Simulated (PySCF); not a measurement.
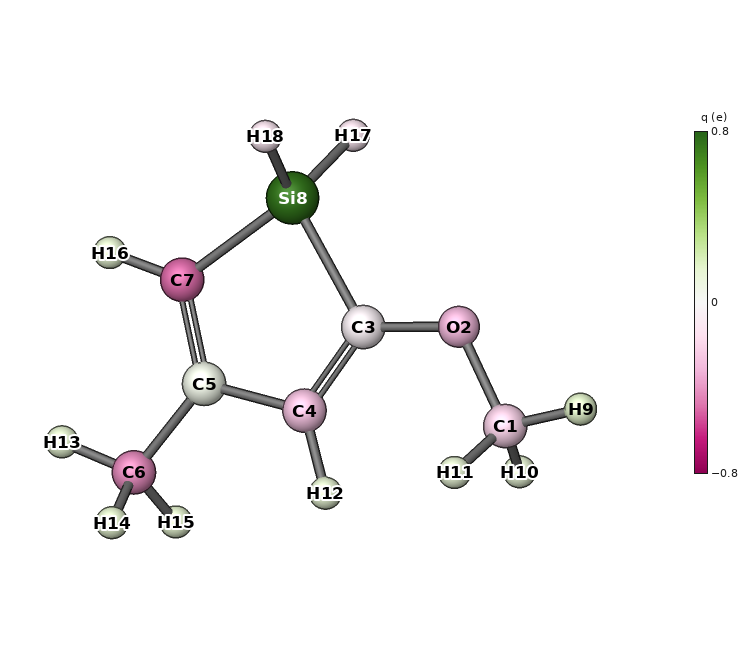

Atoms are coloured by their IAO charges. Computed geometry: GFN2-xTB optimisation. No frequency run is at hand to confirm it as a minimum. Properties computed with PBE0/pcSseg-1, gas phase (PySCF 2.14.0).

Give the IAO charges atom by atom.

```tsv
atom	value (e)
C1	−0.21
O2	−0.31
C3	−0.05
C4	−0.27
C5	0.06
C6	−0.43
C7	−0.50
Si8	0.75
H9	0.16
H10	0.14
H11	0.14
H12	0.14
H13	0.15
H14	0.15
H15	0.15
H16	0.15
H17	−0.11
H18	−0.11
```

The geometry is semi-empirical. Around Si such bond lengths and angles can be off by a tenth of an ångström or more and by several degrees, and values that hang on the shape move with them.

The PBE0/pcSseg-1 NMR shielding run behind this (18 atoms in its input) took 23 s (wall time) on one thread of AMD EPYC 9R14, with a peak memory of 0.85 GiB. The host was shared with other jobs.
